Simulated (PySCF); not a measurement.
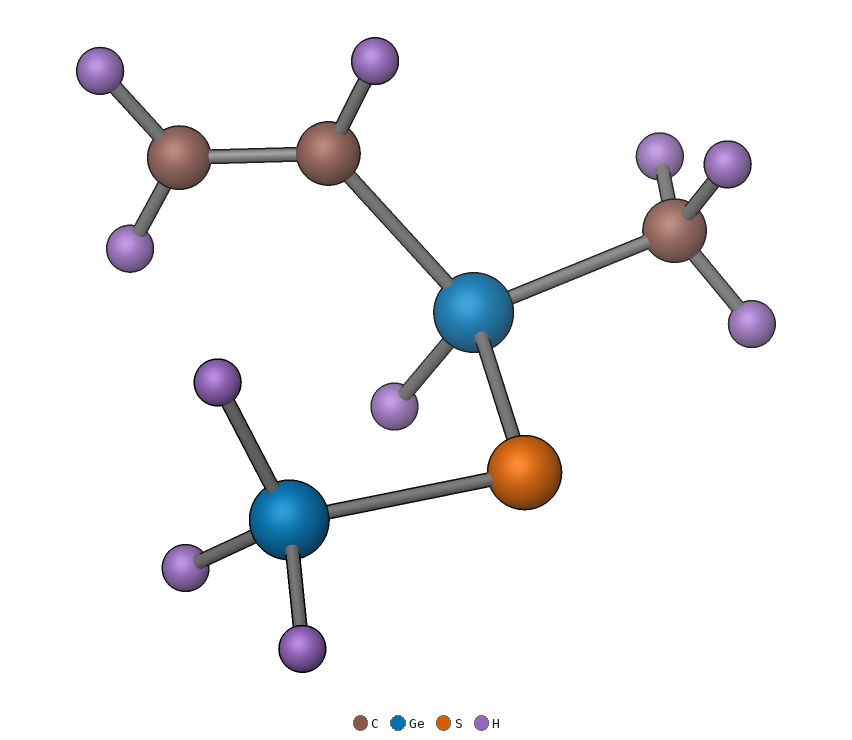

The computed structure is the end point of a GFN2-xTB optimisation. No frequency run is at hand to confirm it as a minimum. Level of theory: CAM-B3LYP/def2-SVPD, gas phase (PySCF 2.14.0). Excitations: vertical, linear response.

**What is the HOMO energy (Kohn–Sham orbital)?**

−8.26 eV.

**Estimate the HOMO–LUMO gap.**

8.61 eV.

**Estimate the dipole moment.**

1.91 D.

**Give the brightest of the 8 lowest singlets at this level.**

6.96 eV.

The geometry is semi-empirical. Around Ge such bond lengths and angles can be off by a tenth of an ångström or more and by several degrees, and values that hang on the shape move with them.

The TDDFT CAM-B3LYP/def2-SVPD run behind this (16 atoms in its input) took 2.5 min (wall time) on one thread of Arm Neoverse N1, with a peak memory of 1.2 GiB. The host was shared with other jobs, which can slow a run.
